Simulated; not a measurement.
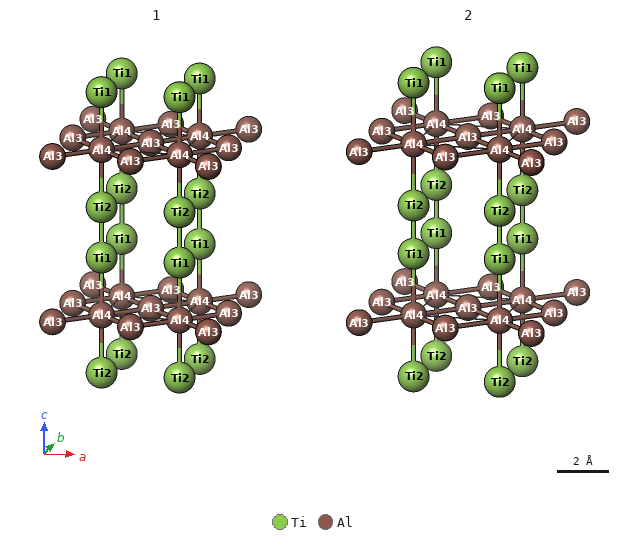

Two geometries of a crystal of TiAl (a generated structure, set up in Cmmm) (coarse preliminary run), drawn at one scale. One is the start of a relaxation, the other its converged end. A ball-and-stick model of the cell of the calculation, seen slightly off an axis.

Computed with an electronic-structure code, DFT PBE, scalar-relativistic, plane waves, PAW. Settings: plane-wave cutoff 420 eV; k-point mesh 6 × 6 × 4; occupations gaussian; smearing width 0.1 eV; no spin polarisation; cell and atoms relaxed; force threshold 0.04 eV/Å; at most 70 steps.

> Which of the two is the end point?

Structure 2 is the relaxed one. After 6 accepted moves (9 points after the start) the energy has fallen by 244 meV per atom. Largest force component: 0.33 eV/Å at the start, 0.0027 eV/Å at the end. The pressure goes from 18.51 to 0.04 GPa. The line search rejected the trial step at point 4 of the run, counted from 0. The SCF was repeated twice at an unchanged geometry on a basis and grid sized afresh for the cell, which shifted the energy by 4.7 meV per atom at most. The largest moves relative to the cell, 0.077 Å, are those of Ti1 and Ti2. Ti1 goes along +c. Al stays in place. Cell: a = b 3.226 → 3.558 Å (+10.3 %), c 6.808 → 7.035 Å (+3.3 %), γ 90.6° → 90.0°. Volume +25.7 %. Near-neighbour distances that change, for instance: Al3–Al4 2.268 → 2.516 Å, Al3–Al4 (another image) 2.294 → 2.517 Å, Ti1–Al4 2.367 → 2.523 Å, Ti1–Ti2 2.074 → 1.989 Å. The space group (tolerance 0.01 Å) goes from Cmmm (No. 65) to P4/mmm (No. 123). Cost: 60 s on 1 thread of Intel(R) Xeon(R) Processor @ 2.70GHz, with other jobs on the host, peak memory 0.4 GiB.
